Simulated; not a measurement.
# What CdAgCl3 (model cell, started as cubic perovskite with Cd in the octahedra) distorts into, part 2 of 3

Wanted: the energy along a soft mode of CdAgCl3 (model cell, started as cubic perovskite with Cd in the octahedra) and the structure at the end.

DFT PBEsol, scalar-relativistic, plane waves, PAW.

So far, highest frequency on the path or at a solved wavevector (cm⁻¹): step 2 (phonons on a q mesh) 336. Also lowest frequency on the path (cm⁻¹): step 2 -126.

The structure was built from a prototype and need not be the compound's stable phase.

## 6. Relaxation from the frozen mode

Starting from the lowest point found, all atoms and the cell are let go, so that strain and other modes of the same symmetry can join in.

input.yaml

```yaml
crystal:
  lattice:
    - [-5.0585249677, 0.0, 0.0]
    - [0.0, -5.0585249677, -5.0585249677]
    - [0.0, -5.0585249677, 5.0585249677]
  atoms:
    - { symbol: Ag, position: [0.0, 0.5, 0.5] }
    - { symbol: Ag, position: [0.0, 0.0, 0.0] }
    - { symbol: Cd, position: [0.5, 1.0, 0.5] }
    - { symbol: Cd, position: [0.5, 0.5, 0.0] }
    - { symbol: Cl, position: [0.5, 0.1906941743, 0.1906941743] }
    - { symbol: Cl, position: [0.5, 0.8093058257, 0.8093058257] }
    - { symbol: Cl, position: [0.5, 0.3093058257, 0.6906941743] }
    - { symbol: Cl, position: [0.5, 0.6906941743, 0.3093058257] }
    - { symbol: Cl, position: [0.0, 1.0, 0.5] }
    - { symbol: Cl, position: [0.0, 0.5, 0.0] }
kpoints:
  mp_grid: { grid: [6, 4, 4] }
hamiltonian:
  xc: pbesol
scf:
  occupations: { method: fixed }
output:
  forces: true
  stress: true
  eigenvalues: true
relax:
  adjacent_minimum: "off"
  f_tol: 0.002
  max_steps: 120
  cell: { stress_tol: 0.03 }
```

The run is started by

```sh
> dft run input.yaml --threads 8 --pin off --max-ram 14336MiB --backend cpu --events-out ev --progress --plain --runs-dir out
```

Numbers of over 12 decimals in the logs are rounded to 6 here.

Output:

```text
[...]
Crystal: 10 atoms, lattice volume = 258.882 Å³
Basis set: ecut = 420 eV, 5013 PW (Γ), exchange–correlation on 72×96×96 points (8 copies of the dense FFT grid, shifted against one another)
Bands: 72, of which v1, the nominal top of the filled ones, is band 60 counted from 1 (59 counted from 0)
Symmetry: 16 space group operations
[...]
k-points: 24 of 96
[...]
SCF iter   1: F=—  HF=-37783.010184 eV  |F-HF|=—  |Δ(HF+E_count)|=         —  Δρ=5.41e-3  dr2=9.23e-2  ethr=1.77e-3  ⟨swp⟩=4.7  Hψ=5510  notcnv=0  defer=235
[...]
SCF iter   7: F=-37782.982710 eV  HF=-37782.982710 eV  |F-HF|=6.55e-8  |Δ(HF+E_count)|=   4.45e-7  Δρ=4.74e-6  dr2=7.71e-8  ethr=8.33e-11  ⟨swp⟩=11.6  Hψ=9551  notcnv=0
SCF 1 converged in 7 iterations: F = -37782.982710 eV  dr2 = 7.71e-8
[...]
relax step   1: F+E_penalty+E_count = -37782.98271017 eV  Δ(F+E_penalty+E_count) = +0.000e0 eV  max|allowed force component| = 6.038e-1 eV/Å  Δτ_max = 0.0000 Å  P = -1.995 GPa  Ω = 258.882 Å³  (7 SCF iters, dr2 threshold 1.00e-7 eV, accepted)
Crystal: 10 atoms, lattice volume = 247.920 Å³
Basis set: ecut = 420 eV, 4877 PW (Γ), exchange–correlation on 72×96×96 points (8 copies of the dense FFT grid, shifted against one another)
[...]
iter 1 solved again at ethr=9.21e-5 eV; its pass at ethr=3.10e-3 eV (dr2=1.10e-1 eV) is discarded
[...]
SCF iter   7: F=-37783.509276 eV  HF=-37783.509276 eV  |F-HF|=1.86e-8  |Δ(HF+E_count)|=   4.56e-7  Δρ=7.44e-6  dr2=1.35e-7  ethr=8.33e-10  ⟨swp⟩=11.8  Hψ=8479  notcnv=0
SCF 2 converged in 7 iterations: F = -37783.509276 eV  dr2 = 1.35e-7
relax step   2: F+E_penalty+E_count = -37783.50927646 eV  Δ(F+E_penalty+E_count) = -5.266e-1 eV  max|allowed force component| = 4.115e-1 eV/Å  Δτ_max = 0.1952 Å  P = -1.417 GPa  Ω = 247.920 Å³  energy of the carried Pulay correction = +1.240e-3 eV  (7 SCF iters, dr2 threshold 1.00e-6 eV, accepted)
Crystal: 10 atoms, lattice volume = 234.981 Å³
Basis set: ecut = 420 eV, 4605 PW (Γ), exchange–correlation on 72×96×96 points (8 copies of the dense FFT grid, shifted against one another)
[...]
SCF iter   7: F=-37783.637086 eV  HF=-37783.637086 eV  |F-HF|=1.36e-8  |Δ(HF+E_count)|=   1.30e-7  Δρ=7.94e-6  dr2=1.62e-7  ethr=8.33e-10  ⟨swp⟩=12.0  Hψ=8382  notcnv=0
SCF 3 converged in 7 iterations: F = -37783.637086 eV  dr2 = 1.62e-7
relax step   3: F+E_penalty+E_count = -37783.63708620 eV  Δ(F+E_penalty+E_count) = -1.278e-1 eV  max|allowed force component| = 3.850e-1 eV/Å  Δτ_max = 0.1946 Å  P = +0.525 GPa  Ω = 234.981 Å³  energy of the carried Pulay correction = +2.775e-3 eV  (7 SCF iters, dr2 threshold 1.00e-6 eV, accepted)
[...]
relax step   4: F+E_penalty+E_count = -37783.66177809 eV  Δ(F+E_penalty+E_count) = -2.469e-2 eV  max|allowed force component| = 2.210e-1 eV/Å  Δτ_max = 0.1082 Å  P = +0.922 GPa  Ω = 234.721 Å³  energy of the carried Pulay correction = +2.807e-3 eV  (6 SCF iters, dr2 threshold 1.00e-6 eV, accepted)
[...]
relax step   5: F+E_penalty+E_count = -37783.68975835 eV  Δ(F+E_penalty+E_count) = -2.798e-2 eV  max|allowed force component| = 3.823e-2 eV/Å  Δτ_max = 0.0356 Å  P = -0.268 GPa  Ω = 239.852 Å³  energy of the carried Pulay correction = +2.188e-3 eV  (5 SCF iters, dr2 threshold 1.00e-6 eV, accepted)
[...]
relax step   6: F+E_penalty+E_count = -37783.69209038 eV  Δ(F+E_penalty+E_count) = -2.332e-3 eV  max|allowed force component| = 2.927e-3 eV/Å  Δτ_max = 0.0085 Å  P = -0.011 GPa  Ω = 238.625 Å³  energy of the carried Pulay correction = +2.335e-3 eV  (5 SCF iters, dr2 threshold 4.87e-7 eV, accepted)
[...]
relax step   7: F+E_penalty+E_count = -37783.69210517 eV  Δ(F+E_penalty+E_count) = -1.480e-5 eV  max|allowed force component| = 6.522e-5 eV/Å  Δτ_max = 0.0007 Å  P = -0.001 GPa  Ω = 238.594 Å³  energy of the carried Pulay correction = +2.338e-3 eV  (5 SCF iters, dr2 threshold 5.36e-10 eV, accepted)
[...]
SCF iter   6: F=-37783.689616 eV  HF=-37783.689616 eV  |F-HF|=0.00e0  |Δ(HF+E_count)|=  2.26e-10  Δρ=8.31e-8  dr2=2.59e-11  ethr=1.00e-12  ⟨swp⟩=11.2  Hψ=9683  notcnv=0
SCF 8 converged in 6 iterations: F = -37783.689616 eV  dr2 = 2.59e-11
relax step   8: F+E_penalty+E_count = -37783.68961570 eV  Δ(F+E_penalty+E_count) = +2.489e-3 eV  max|allowed force component| = 1.346e-4 eV/Å  Δτ_max = 0.0000 Å  P = +0.001 GPa  Ω = 238.594 Å³  stress off target by 1.16e-3 GPa  SCF on the basis re-selected at this cell (its energy is not comparable with the rows above)  (6 SCF iters)
basis re-selected at this cell: Δ(F+E_penalty+E_count) = +2.489e-3 eV, ΔP = +0.002 GPa vs the last step (what re-selecting the basis moved, of the pressure what is left beyond the Pulay correction that the steps carried, after the strain that the cell walked since its last selection, with what the two solves' SCF thresholds leave and, on support functions, any second-order correction that the steps lacked; it is no m [...]
SCF converged after 6 iterations
Free energy (F): -37783.689616 eV
[...]
Internal energy: -37783.689616 eV  (E = F + TS)
E sigma→0 (E₀):  -37783.689616 eV
Fermi energy:    5.289725 eV
[...]
--- Forces (eV/Å), atoms counted from 1 ---
  atom   1  Ag     0.00000000     0.00000000     0.00000000
  atom   2  Ag     0.00000000    -0.00000000    -0.00000000
  atom   3  Cd     0.00000000     0.00000000     0.00000000
  atom   4  Cd    -0.00000000    -0.00000000    -0.00000000
  atom   5  Cl     0.00000000     0.00013459     0.00000000
  atom   6  Cl     0.00000000    -0.00013459     0.00000000
  atom   7  Cl    -0.00000000     0.00000000    -0.00013459
  atom   8  Cl    -0.00000000    -0.00000000     0.00013459
  atom   9  Cl    -0.00000000    -0.00000000     0.00000000
  atom  10  Cl    -0.00000000    -0.00000000     0.00000000
  max |Σ_I F_I| component: 1.84e-18 eV/Å
--- Stress (GPa, compression-positive) ---
        0.001161      -0.000000      -0.000000
       -0.000000       0.001052      -0.000000
       -0.000000      -0.000000       0.001052
  P = ⅓ Tr σ = 0.0011 GPa (0.011 kbar)
--- Band table (eV; the first three rows and the last of 24) ---
  k-point 0: bands = [... 56 lower, 4.6205, 4.8227, 5.2686, 5.2686, 7.0496, 8.1568, 8.6513, 10.6004, ... 8 higher]
  k-point 1: bands = [... 56 lower, 4.5955, 4.7067, 5.2711, 5.2715, 7.6041, 8.3087, 8.7027, 9.9577, ... 8 higher]
  k-point 2: bands = [... 56 lower, 4.5450, 4.5450, 5.2740, 5.2740, 8.4550, 8.4550, 8.9122, 8.9122, ... 8 higher]
  k-point 23: bands = [... 56 lower, 4.9944, 4.9944, 5.1422, 5.1422, 9.6469, 9.6469, 10.7889, 10.7889, ... 8 higher]
--- Relaxed structure (7 steps of the walk, 7 accepted, 1 SCFs on fresh bases) ---
  F+E_penalty+E_count = -37783.68961570 eV   max|allowed force component| = 1.346e-4 eV/Å   (the final SCF, on the basis selected at the relaxed cell)
  cell:  # Å, volume = 238.5942 Å³
    - [-4.887077, 0, 0]
    - [0, -4.940721, -4.940721]
    - [0, -4.940721, 4.940721]
  atoms:
    - { symbol: Ag, position: [0, 0.500000, 0.500000] }
    - { symbol: Ag, position: [0, 0, 1.3717227745664744e-19] }
    - { symbol: Cd, position: [0.5, 1.000000, 0.500000] }
    - { symbol: Cd, position: [0.5, 0.500000, 0.0] }
    - { symbol: Cl, position: [0.5, 0.158437, 0.158437] }
    - { symbol: Cl, position: [0.5, 0.841563, 0.841563] }
    - { symbol: Cl, position: [0.5, 0.341563, 0.658437] }
    - { symbol: Cl, position: [0.5, 0.658437, 0.341563] }
    - { symbol: Cl, position: [0, 1.000000, 0.500000] }
    - { symbol: Cl, position: [0, 0.500000, 0.0] }
```

Wall time 23 s (8 threads of Arm Neoverse V2, shared host); peak memory 1.2 GiB.

Step by step:

| step | energy less that of the first step (eV) | largest force component (eV/Å) | pressure (GPa) | volume (Å³) |
| --- | --- | --- | --- | --- |
| 1 | 0.0000 | 0.6038 | -1.99 | 258.88 |
| 2 | -0.5266 | 0.4115 | -1.42 | 247.92 |
| 3 | -0.6544 | 0.3850 | 0.52 | 234.98 |
| 4 | -0.6791 | 0.2210 | 0.92 | 234.72 |
| 5 | -0.7070 | 0.0382 | -0.27 | 239.85 |
| 6 | -0.7094 | 0.0029 | -0.01 | 238.63 |
| 7 | -0.7094 | 0.0001 | 0.00 | 238.59 |
| 8* | -0.7069 | 0.0001 | 0.00 | 238.59 |

Relaxation steps marked * repeat the geometry before them on a plane-wave basis chosen anew for their cell, so energy and pressure can jump there.

Forces are held to the 16 operations that the run works with; a distortion that breaks them can't arise in this run.

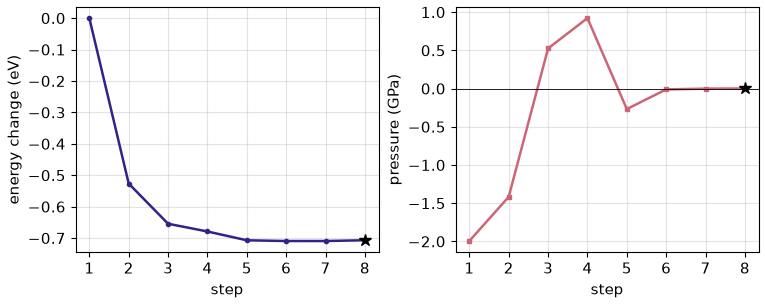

Energy and pressure along the relaxation. Stars mark steps on a basis chosen anew.

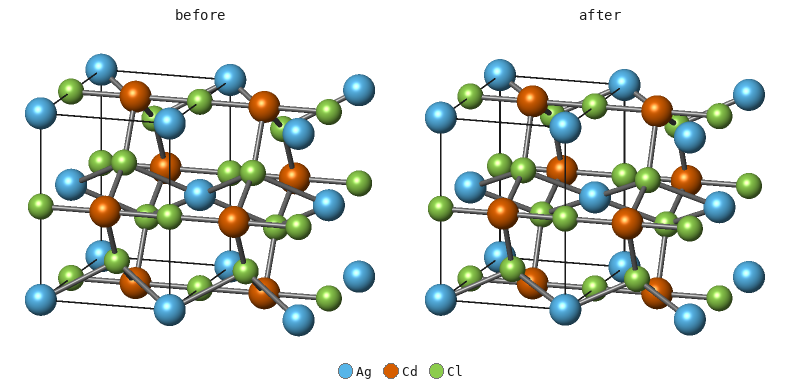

Before and after, at one scale. Bonds to atoms that aren't drawn are left out.

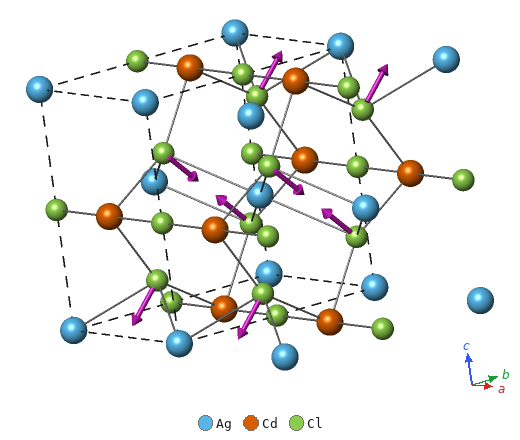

Displacements in the relaxation, exaggerated, measured against the changing cell; the longest in the cell stands for 0.32 Å. Bonds to atoms that aren't drawn are left out. 2×1×1 cells are drawn. Some periodic images of atoms are drawn too.

| cell as run | before | after | change |
| --- | --- | --- | --- |
| a (Å) | 5.059 | 4.887 | -3.4 % |
| b (Å) | 7.154 | 6.987 | -2.3 % |
| c (Å) | 7.154 | 6.987 | -2.3 % |
| volume (Å³/atom) | 25.89 | 23.86 | -7.8 % |

The atoms that moved most (Å, as changes of fractional coordinates times the final cell):

| atom | dx | dy | dz | length |
| --- | --- | --- | --- | --- |
| Cl7 | 0.000 | 0.000 | -0.319 | 0.319 |
| Cl8 | 0.000 | 0.000 | 0.319 | 0.319 |
| Cl5 | 0.000 | 0.319 | 0.000 | 0.319 |
| Cl6 | 0.000 | -0.319 | 0.000 | 0.319 |

Numbers from this step:

```
pressure          : 0.001088 GPa
gap on the k-mesh : 1.760 eV
volume per atom   : 23.86 Å³
```

The distorted start has space group P4/mbm; the relaxation ends in P4/mbm.

## 7. The new phase in its own primitive cell

The relaxed structure is symmetrised, reduced to its primitive cell and relaxed tightly, as its phonons need.

input.yaml

```yaml
crystal:
  lattice:
    - [6.9872345028, 0.0, 0.0]
    - [0.0, 6.9872345028, 0.0]
    - [0.0, 0.0, 4.887076756]
  atoms:
    - { symbol: Ag, position: [0.5, 0.0, 0.0] }
    - { symbol: Ag, position: [0.0, 0.5, 0.0] }
    - { symbol: Cd, position: [0.0, 0.0, 0.5] }
    - { symbol: Cd, position: [0.5, 0.5, 0.5] }
    - { symbol: Cl, position: [0.1584369219, 0.6584369219, 0.5] }
    - { symbol: Cl, position: [0.8415630781, 0.3415630781, 0.5] }
    - { symbol: Cl, position: [0.3415630781, 0.1584369219, 0.5] }
    - { symbol: Cl, position: [0.6584369219, 0.8415630781, 0.5] }
    - { symbol: Cl, position: [0.0, 0.0, 0.0] }
    - { symbol: Cl, position: [0.5, 0.5, 0.0] }
kpoints:
  mp_grid: { grid: [4, 4, 6] }
hamiltonian:
  xc: pbesol
scf:
  occupations: { method: fixed }
output:
  forces: true
  stress: true
  eigenvalues: true
relax:
  adjacent_minimum: "off"
  f_tol: 0.001
  max_steps: 60
  cell: { stress_tol: 0.01 }
```

Output:

```text
[...]
Crystal: 10 atoms, lattice volume = 238.594 Å³
Basis set: ecut = 420 eV, 4685 PW (Γ), exchange–correlation on 96×96×72 points (8 copies of the dense FFT grid, shifted against one another)
Bands: 72, of which v1, the nominal top of the filled ones, is band 60 counted from 1 (59 counted from 0)
Symmetry: 16 space group operations
[...]
k-points: 24 of 96
[...]
- { symbol: Ag, position: [0.0, 0.5, 0.0] }
    - { symbol: Cd, position: [0.0, 0.0, 0.5] }
    - { symbol: Cd, position: [0.5, 0.5, 0.5] }
    - { symbol: Cl, position: [0.1584369219, 0.6584369219, 0.5] }
    - { symbol: Cl, position: [0.8415630781, 0.3415630781, 0.5] }
    - { symbol: Cl, position: [0.3415630781, 0.1584369219, 0.5] }
    - { symbol: Cl, position: [0.6584369219, 0.8415630781, 0.5] }
    - { symbol: Cl, position: [0.0, 0.0, 0.0] }
    - { symbol: Cl, position: [0.5, 0.5, 0.0] }
[key lines of the parts left out:]
SCF converged after 6 iterations
Free energy (F): -37783.689616 eV
Fermi energy:    5.289724 eV
P = ⅓ Tr σ = 0.0011 GPa (0.011 kbar)
```

The job ended after 6 s (8 threads; peak memory 1.1 GiB; 45 s of CPU time).

Little changed from the start: no atom moved by 0.005 Å and no cell edge by 0.1 %.

Numbers from this step:

```yaml
pressure: 0.001087 GPa
direct_gap_on_mesh: 1.781 eV
```

The largest force component left is 0.095 meV/Å and the pressure is 0.001 GPa, within the tolerances set. The cell now holds 23.86 Å³/atom.

(Continued in part 3 of 3.)

[Logs are printed without paths, hosts, clocks, repeated set-up lines and the standing remarks that a program may print on its own settings, such as how far it seeks lower states.]

[Hosts, paths, dates, database ids (printed as entryN), source tags and the programs' standing remarks are cut or masked in the printed files.]
